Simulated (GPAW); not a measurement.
## CH4N2: property calculation

System: CH4N2, SMILES N=CN.
Method: PBE/dzp, RKS, scalar-relativistic datasets (GPAW 26.7.0).

The geometry comes from this level: GFN2-xTB.

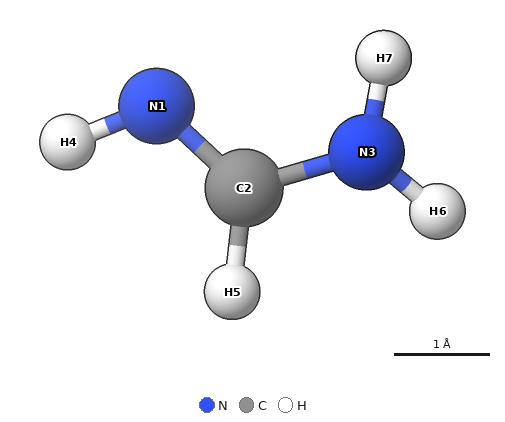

*The structure (ball-and-stick view, seen on its broad side; atoms are numbered from 1 in the order of the input).*

Bond lengths as drawn: C–H 1.10 Å, C–N 1.26 to 1.36 Å and H–N 1.00 to 1.01 Å.

**Results in brief**

```csv
quantity,value
outcome,converged
energy relative to the program's reference atoms,−38.2065 eV
basis functions,59
largest force,2.412 eV/Å
HOMO,−5.38 eV
LUMO,0.25 eV
dipole moment,2.36 D
hardware,"1 thread of Arm Neoverse V2, 112 GiB of memory available, shared host"
wall time,8 s
peak memory,0.58 GiB
```

**Input (run.py)**
```python
import numpy as np
from ase.io.zmatrix import parse_zmatrix
from ase.units import Debye
from gpaw import GPAW

# Set up the molecule
atoms = parse_zmatrix("""
N
C 1 1.262547
N 2 1.355952 1 120.61988
H 1 1.013528 2 114.93052 3 -175.75914
H 2 1.100571 1 126.31395 4 1.25017
H 3 1.0041 2 119.89585 5 22.21913
H 3 1.007027 6 117.56793 2 -150.00566
""")
atoms.center(vacuum=4.5)

# GPAW settings
calculator = GPAW(mode='lcao', basis='dzp', h=0.18, xc='PBE', maxiter=150, txt='-')
atoms.calc = calculator

energy = atoms.get_potential_energy()
print(f'Energy                  {energy:.5f} eV')
forces = atoms.get_forces()
print('Forces (eV/Ang)')
for symbol, f in zip(atoms.symbols, forces):
    print(f'{symbol:2} {f[0]:9.4f} {f[1]:9.4f} {f[2]:9.4f}')
dipole = atoms.get_dipole_moment() / Debye
print(f'Dipole: {np.linalg.norm(dipole):.3f} D')
homo, lumo = calculator.get_homo_lumo()
print(f'HOMO: {homo:.3f} eV')
print(f'LUMO                    {lumo:.3f} eV')
print(f'Gap = {lumo - homo:.3f} eV')
```

Launch command:
```bash
python3 -u run.py | tee run.out
```

**What the program printed**
```
__  _  _
 | _ |_)|_||  |
 |__||  | ||/\| - 26.7.0

units:  Angstrom and eV
cores:  1
OpenMP: False

Versions:
  Python: 3.12.14
  ASE:    3.29.0
  Numpy:  2.5.5
  Scipy:  1.18.1
  Libxc:  7.0.0

        _gpaw.cpython-312-aarch64-linux-gnu.so

Input parameters:
  mode=LCAO(),
  basis={'default': 'dzp'},
  h=0.18,
  maxiter=150,
  xc=XC(name='PBE')
        .-----------------------------.
       /|                             |
      / |                             |
     /  |                             |
    /   |                             |
   /    |                             |
  /     |                             |
 *      |                             |
 |      |            H                |
 |      |       N  C  N H             |
 |      |      H    H                 |
 |      .-----------------------------.
 |     /                             /
 |    /                             /
 |   /                             /
 |  /                             /
 | /                             /
 |/                             /
 *-----------------------------*

Atoms  # Å, Bohr magnetons
|   | symbol |        x |        y |        z |    initial magnetic moments |
|---|--------|----------|----------|----------|-----------------------------|
| 0 |      N | 4.927221 | 5.416571 | 4.792025 | ( 0.0000,  0.0000,  0.0000) |
| 1 |      C | 6.189768 | 5.416571 | 4.792025 | ( 0.0000,  0.0000,  0.0000) |
| 2 |      N | 6.880409 | 6.583456 | 4.792025 | ( 0.0000,  0.0000,  0.0000) |
| 3 |      H | 4.500000 | 4.500000 | 4.859991 | ( 0.0000,  0.0000,  0.0000) |
| 4 |      H | 6.841537 | 4.530956 | 4.838294 | ( 0.0000,  0.0000,  0.0000) |
| 5 |      H | 7.841018 | 6.596461 | 4.500000 | ( 0.0000,  0.0000,  0.0000) |
| 6 |      H | 6.334694 | 7.415376 | 4.636435 | ( 0.0000,  0.0000,  0.0000) |

Unit cell  # Å
| periodic |         x |         y |        z |   lengths |    angles |
|----------|-----------|-----------|----------|-----------|-----------|
|       no | 12.341018 |  0.000000 | 0.000000 | 12.341018 | 90.000000 |
|       no |  0.000000 | 11.915376 | 0.000000 | 11.915376 | 90.000000 |
|       no |  0.000000 |  0.000000 | 9.359991 |  9.359991 | 90.000000 |

Number of symmetries: 1
Symmetry operations  # r_c * U_cc + t_c -> r_c
|   | kind |            matrix            |
|---|------|------------------------------|
| 0 |  E   |  1, 0, 0,  0, 1, 0,  0, 0, 1 |

BZ-sampling:
  Number of BZ points: 1
  Number of IBZ points: 1

  Monkhorst-Pack size: [1, 1, 1]
  Monkhorst-Pack shift: [0, 0, 0]

K-points  # in reciprocal-cell coordinates
|   |                                coordinates |     weight |
|---|--------------------------------------------|------------|
| 0 | (  0.00000000,   0.00000000,   0.00000000) | 1.00000000 |

basis functions: 59
Spin-components: 1 (collinear spins)
Bands:           15
Projectors:      27
Spin-degeneracy: 2
Datatype:        <class 'float'>

  Storage: CPU
  Wave functions: 7_080 bytes (7_080 per core)

Parallelization:
  kpt:    1
  domain: 1
  band:   1

Density:
  Valence electrons: 18.0
  Components: 1
  Grid points: [68 68 52]
  Charge: 0.0  # |e|

Potential:
  Grid points: [68 68 52]

species:
  N:
    name:    Nitrogen
    Z:       7.0
    valence: 5
    core:    2
    charge:  0.0  # [|e|]
    file:    N.PBE.gz
    compensation charges:
      type: gauss
      rc: 0.18  # [Å]
      lmax: 2
    cutoffs:
      filter: 1.11  # [Å]
      core: 0.96  # [Å]
    projectors
    | kind |    occ | energy [eV] | rcut [Å] |
    |------|--------|-------------|----------|
    |   2s |  2.000 |     -18.583 |    0.603 |
    |   2p |  3.000 |      -7.089 |    0.529 |
    |    s |        |       8.629 |    0.603 |
    |    p |        |      20.123 |    0.529 |
    |    d |        |       0.000 |    0.577 |

    LCAO basis set for N:
      Name: dzp
      File: N.dzp.basis.gz
      Number of radial functions: 5
      Number of spherical harmonics: 13
        l=0, rc=4.8594 Bohr: 2s-sz confined orbital
        l=1, rc=6.0625 Bohr: 2p-sz confined orbital
        l=0, rc=2.6094 Bohr: 2s-dz split-valence wave
        l=1, rc=3.2656 Bohr: 2p-dz split-valence wave
        l=2, rc=6.0625 Bohr: d-type Gaussian polarization
      Number of RI-basis functions 0

  C:
    name:    Carbon
    Z:       6.0
    valence: 4
    core:    2
    charge:  0.0  # [|e|]
    file:    C.PBE.gz
    compensation charges:
      type: gauss
      rc: 0.20  # [Å]
      lmax: 2
    cutoffs:
      filter: 1.14  # [Å]
      core: 1.14  # [Å]
    projectors
    | kind |    occ | energy [eV] | rcut [Å] |
    |------|--------|-------------|----------|
    |   2s |  2.000 |     -13.751 |    0.635 |
    |   2p |  2.000 |      -5.284 |    0.635 |
    |    s |        |      13.461 |    0.635 |
    |    p |        |      21.927 |    0.635 |
    |    d |        |       0.000 |    0.635 |

    LCAO basis set for C:
      Name: dzp
      File: C.dzp.basis.gz
      Number of radial functions: 5
      Number of spherical harmonics: 13
        l=0, rc=5.5469 Bohr: 2s-sz confined orbital
        l=1, rc=6.6719 Bohr: 2p-sz confined orbital
        l=0, rc=3.0312 Bohr: 2s-dz split-valence wave
        l=1, rc=3.7500 Bohr: 2p-dz split-valence wave
        l=2, rc=6.6719 Bohr: d-type Gaussian polarization
      Number of RI-basis functions 0

  H:
    name:    Hydrogen
    Z:       1.0
    valence: 1
    core:    0
    charge:  0.0  # [|e|]
    file:    H.PBE.gz
    compensation charges:
      type: gauss
      rc: 0.15  # [Å]
      lmax: 2
    cutoffs:
      filter: 0.85  # [Å]
      core: 0.53  # [Å]
    projectors
    | kind |    occ | energy [eV] | rcut [Å] |
    |------|--------|-------------|----------|
    |   1s |  1.000 |      -6.494 |    0.476 |
    |    s |        |      20.717 |    0.476 |
    |    p |        |       0.000 |    0.476 |

    LCAO basis set for H:
      Name: dzp
      File: H.dzp.basis.gz
      Number of radial functions: 3
      Number of spherical harmonics: 5
        l=0, rc=6.4219 Bohr: 1s-sz confined orbital
        l=0, rc=3.6094 Bohr: 1s-dz split-valence wave
        l=1, rc=6.4219 Bohr: p-type Gaussian polarization
      Number of RI-basis functions 0

Reference energy: -4041.031773  # eV

eigensolver:
  <gpaw.new.lcao.eigensolver.LCAOEigensolver object at 0xe4dd54388c80>
density mixing:
  MSR1-Mixer
  Pratt-step length: 0.05
  Maximum mixing coefficient: 0.75
  Old densities: 10
  SVD Regularization: 0.005
  Good broyden scale: 1.0
  Trust region scale: 1.0
  Backstep threshold: 4.0
  History deletion threshold: 6.0
  Fourier metric: weight=20.0, sigma=0.015

occupation numbers:
  # Zero width

FastPoissonSolver using
    Stencil: 6*3+1=19 point O(h^6) finite-difference Laplacian
    FFT axes: []
    FST axes: [np.int64(2), np.int64(0), np.int64(1)]

xc functional:
  name: PBE with 2 nearest neighbor stencil
interpolation: tri-quintic # 5. degree polynomial

        .-----------------------------.
       /|                             |
      / |                             |
     /  |                             |
    /   |                             |
   /    |                             |
  /     |                             |
 *      |                             |
 |      |            H                |
 |      |       N  C  N H             |
 |      |      H    H                 |
 |      .-----------------------------.
 |     /                             /
 |    /                             /
 |   /                             /
 |  /                             /
 | /                             /
 |/                             /
 *-----------------------------*

Atoms  # Å, Bohr magnetons
|   | symbol |        x |        y |        z |    initial magnetic moments |
|---|--------|----------|----------|----------|-----------------------------|
| 0 |      N | 4.927221 | 5.416571 | 4.792025 | ( 0.0000,  0.0000,  0.0000) |
| 1 |      C | 6.189768 | 5.416571 | 4.792025 | ( 0.0000,  0.0000,  0.0000) |
| 2 |      N | 6.880409 | 6.583456 | 4.792025 | ( 0.0000,  0.0000,  0.0000) |
| 3 |      H | 4.500000 | 4.500000 | 4.859991 | ( 0.0000,  0.0000,  0.0000) |
| 4 |      H | 6.841537 | 4.530956 | 4.838294 | ( 0.0000,  0.0000,  0.0000) |
| 5 |      H | 7.841018 | 6.596461 | 4.500000 | ( 0.0000,  0.0000,  0.0000) |
| 6 |      H | 6.334694 | 7.415376 | 4.636435 | ( 0.0000,  0.0000,  0.0000) |

Unit cell  # Å
| periodic |         x |         y |        z |   lengths |    angles |
|----------|-----------|-----------|----------|-----------|-----------|
|       no | 12.341018 |  0.000000 | 0.000000 | 12.341018 | 90.000000 |
|       no |  0.000000 | 11.915376 | 0.000000 | 11.915376 | 90.000000 |
|       no |  0.000000 |  0.000000 | 9.359991 |  9.359991 | 90.000000 |

Number of symmetries: 1
Symmetry operations  # r_c * U_cc + t_c -> r_c
|   | kind |            matrix            |
|---|------|------------------------------|
| 0 |  E   |  1, 0, 0,  0, 1, 0,  0, 0, 1 |

BZ-sampling:
  Number of BZ points: 1
  Number of IBZ points: 1

  Monkhorst-Pack size: [1, 1, 1]
  Monkhorst-Pack shift: [0, 0, 0]

K-points  # in reciprocal-cell coordinates
|   |                                coordinates |     weight |
|---|--------------------------------------------|------------|
| 0 | (  0.00000000,   0.00000000,   0.00000000) | 1.00000000 |

basis functions: 59
Spin-components: 1 (collinear spins)
Bands:           15
Projectors:      27
Spin-degeneracy: 2
Datatype:        <class 'float'>

  Storage: CPU
  Wave functions: 7_080 bytes (7_080 per core)

Parallelization:
  kpt:    1
  domain: 1
  band:   1

Density:
  Valence electrons: 18.0
  Components: 1
  Grid points: [68 68 52]
  Charge: 0.0  # |e|

Potential:
  Grid points: [68 68 52]

species:
  N:
    name:    Nitrogen
    Z:       7.0
    valence: 5
    core:    2
    charge:  0.0  # [|e|]
    file:    N.PBE.gz
    compensation charges:
      type: gauss
      rc: 0.18  # [Å]
      lmax: 2
    cutoffs:
      filter: 1.11  # [Å]
      core: 0.96  # [Å]
    projectors
    | kind |    occ | energy [eV] | rcut [Å] |
    |------|--------|-------------|----------|
    |   2s |  2.000 |     -18.583 |    0.603 |
    |   2p |  3.000 |      -7.089 |    0.529 |
    |    s |        |       8.629 |    0.603 |
    |    p |        |      20.123 |    0.529 |
    |    d |        |       0.000 |    0.577 |

    LCAO basis set for N:
      Name: dzp
      File: N.dzp.basis.gz
      Number of radial functions: 5
      Number of spherical harmonics: 13
        l=0, rc=4.8594 Bohr: 2s-sz confined orbital
        l=1, rc=6.0625 Bohr: 2p-sz confined orbital
        l=0, rc=2.6094 Bohr: 2s-dz split-valence wave
        l=1, rc=3.2656 Bohr: 2p-dz split-valence wave
        l=2, rc=6.0625 Bohr: d-type Gaussian polarization
      Number of RI-basis functions 0

  C:
    name:    Carbon
    Z:       6.0
    valence: 4
    core:    2
    charge:  0.0  # [|e|]
    file:    C.PBE.gz
    compensation charges:
      type: gauss
      rc: 0.20  # [Å]
      lmax: 2
    cutoffs:
      filter: 1.14  # [Å]
      core: 1.14  # [Å]
    projectors
    | kind |    occ | energy [eV] | rcut [Å] |
    |------|--------|-------------|----------|
    |   2s |  2.000 |     -13.751 |    0.635 |
    |   2p |  2.000 |      -5.284 |    0.635 |
    |    s |        |      13.461 |    0.635 |
    |    p |        |      21.927 |    0.635 |
    |    d |        |       0.000 |    0.635 |

    LCAO basis set for C:
      Name: dzp
      File: C.dzp.basis.gz
      Number of radial functions: 5
      Number of spherical harmonics: 13
        l=0, rc=5.5469 Bohr: 2s-sz confined orbital
        l=1, rc=6.6719 Bohr: 2p-sz confined orbital
        l=0, rc=3.0312 Bohr: 2s-dz split-valence wave
        l=1, rc=3.7500 Bohr: 2p-dz split-valence wave
        l=2, rc=6.6719 Bohr: d-type Gaussian polarization
      Number of RI-basis functions 0

  H:
    name:    Hydrogen
    Z:       1.0
    valence: 1
    core:    0
    charge:  0.0  # [|e|]
    file:    H.PBE.gz
    compensation charges:
      type: gauss
      rc: 0.15  # [Å]
      lmax: 2
    cutoffs:
      filter: 0.85  # [Å]
      core: 0.53  # [Å]
    projectors
    | kind |    occ | energy [eV] | rcut [Å] |
    |------|--------|-------------|----------|
    |   1s |  1.000 |      -6.494 |    0.476 |
    |    s |        |      20.717 |    0.476 |
    |    p |        |       0.000 |    0.476 |

    LCAO basis set for H:
      Name: dzp
      File: H.dzp.basis.gz
      Number of radial functions: 3
      Number of spherical harmonics: 5
        l=0, rc=6.4219 Bohr: 1s-sz confined orbital
        l=0, rc=3.6094 Bohr: 1s-dz split-valence wave
        l=1, rc=6.4219 Bohr: p-type Gaussian polarization
      Number of RI-basis functions 0

Reference energy: -4041.031773  # eV

eigensolver:
  <gpaw.new.lcao.eigensolver.LCAOEigensolver object at 0xe4dd463eee40>
density mixing:
  MSR1-Mixer
  Pratt-step length: 0.05
  Maximum mixing coefficient: 0.75
  Old densities: 10
  SVD Regularization: 0.005
  Good broyden scale: 1.0
  Trust region scale: 1.0
  Backstep threshold: 4.0
  History deletion threshold: 6.0
  Fourier metric: weight=20.0, sigma=0.015

occupation numbers:
  # Zero width

FastPoissonSolver using
    Stencil: 6*3+1=19 point O(h^6) finite-difference Laplacian
    FFT axes: []
    FST axes: [np.int64(2), np.int64(0), np.int64(1)]

xc functional:
  name: PBE with 2 nearest neighbor stencil
interpolation: tri-quintic # 5. degree polynomial

Initialization done in: 3.224 s

convergence criteria:
- Maximum [total energy] change in last 3 cyles: 0.0005 eV / valence electron
- Maximum integral of absolute [dens]ity change: 0.0001 electrons / valence electron
- Maximum integral of absolute [eigenst]ate change: 4e-08 eV^2 / valence electron
maximum number of iterations: 150

SCF iterations
|iter     |     time |      energy | eigst |  dens |
|---------|----------|-------------|-------|-------|
|iter:   1| 00:00:04 |  -40.509669 |      c|       |
|iter:   2| 00:00:04 |  -40.003632 |      c| -0.72 |
|iter:   3| 00:00:05 |  -38.239093 |      c| -0.76 |
|iter:   4| 00:00:05 |  -38.210265 |      c| -1.33 |
|iter:   5| 00:00:06 |  -38.210242 |      c| -1.77 |
|iter:   6| 00:00:06 |  -38.206547c|      c| -2.17 |
|iter:   7| 00:00:07 |  -38.206504c|      c| -2.78 |
|iter:   8| 00:00:07 |  -38.206506c|      c| -3.49 |
|iter:   9| 00:00:08 |  -38.206506c|      c| -4.08c|

Converged in 9 steps
SCF loop duration: 4.146 s (0.461 s/step)
Energy contributions relative to reference atoms: (reference = -4041.031773)

Energy contributions:
  Kinetic:          35.008760
  Coulomb:         -36.869365
  Zero:              0.554393
  External:          0.000000
  Xc:              -36.900293
  Entropy:           0.000000
  Spinorbit:         0.000000
  ----------------------------
  Free energy:     -38.206506
  Extrapolated:    -38.206506

dipole moment: (0.478987, -0.015833, -0.104821)  # |e|*Ang

Fermi level: -2.565
Eigenvalues  # (at kpt = [0.000, 0.000, 0.000])
| band index |      eig [eV] | occ [0-2] |
|------------|---------------|-----------|
|          0 |       -23.450 |     2.000 |
|          1 |       -20.857 |     2.000 |
|          2 |       -14.938 |     2.000 |
|          3 |       -13.609 |     2.000 |
|          4 |       -11.023 |     2.000 |
|          5 |       -10.836 |     2.000 |
|          6 |        -8.797 |     2.000 |
|          7 |        -5.513 |     2.000 |
|          8 |        -5.378 |     2.000 |
|          9 |         0.249 |     0.000 |
|         10 |         1.598 |     0.000 |
|         11 |         2.327 |     0.000 |
|         12 |         3.239 |     0.000 |
|         13 |         4.068 |     0.000 |
|         14 |         7.748 |     0.000 |

Gap: 5.626 eV
Transition (v -> c):
  (s=0, k=0, n=8, [0.00, 0.00, 0.00]) -> (s=0, k=0, n=9, [0.00, 0.00, 0.00])
No difference between direct/indirect transitions
vacuum-level: 0.000  # V
Energy                  -38.20651 eV

Forces  # eV/Ang
|        x |        y |        z |
|----------|----------|----------|
| -2.16438 |  1.06237 | -0.04888 |  # N    0
|  0.88071 | -0.56987 |  0.00121 |  # C    1
|  0.48801 |  0.32476 |  0.55596 |  # N    2
| -0.11134 | -0.96061 |  0.05753 |  # H    3
|  0.46310 | -0.61987 | -0.00064 |  # H    4
|  0.88485 |  0.01188 | -0.29442 |  # H    5
| -0.49601 |  0.83931 | -0.21067 |  # H    6

Force computation time: 0.164  # s
Forces (eV/Ang)
N    -2.1644    1.0624   -0.0489
C     0.8807   -0.5699    0.0012
N     0.4880    0.3248    0.5560
H    -0.1113   -0.9606    0.0575
H     0.4631   -0.6199   -0.0006
H     0.8848    0.0119   -0.2944
H    -0.4960    0.8393   -0.2107
Dipole: 2.356 D
HOMO: -5.378 eV
LUMO                    0.249 eV
Gap = 5.626 eV
```

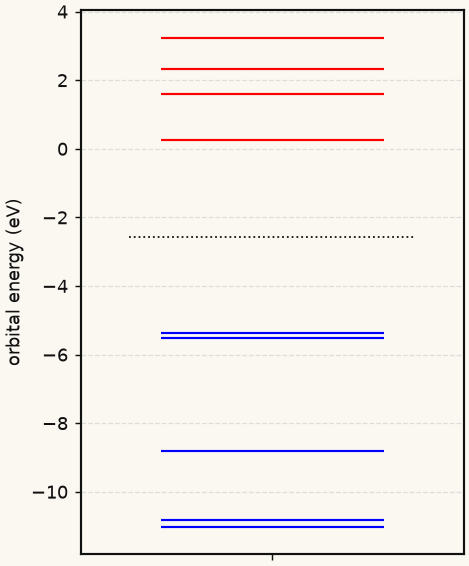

*Orbital energies near the frontier; the dotted line parts filled from empty levels, and levels within 0.02 eV of each other stand side by side.*

Highest filled −5.38 eV, lowest empty 0.25 eV, 5.63 eV apart.
